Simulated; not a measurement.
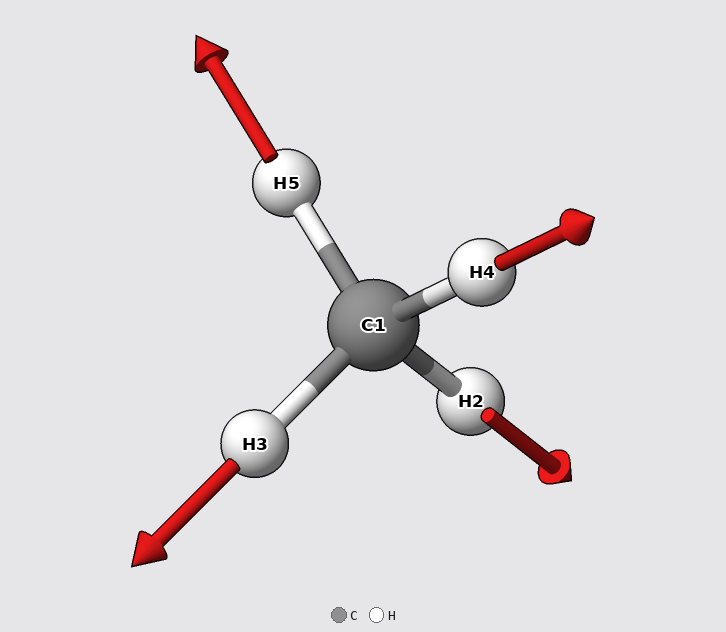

The arrows show one normal mode. Harmonic vibrations computed with RKS PBE0-D4/def2-TZVP at a stationary point of the same level.

What kind of motion is it?

Mostly in-phase stretching of 4 C–H bonds.

Estimate its harmonic wavenumber.

3047 cm⁻¹; it is mode 6 of 9 counted from the lowest.

Timing: the PBE0-D4/def2-TZVP vibrational analysis behind this (5 atoms in its input) took 1.4 s on 4 threads of Arm Neoverse V1. The host was shared, so the time is rough. The program was a development build.
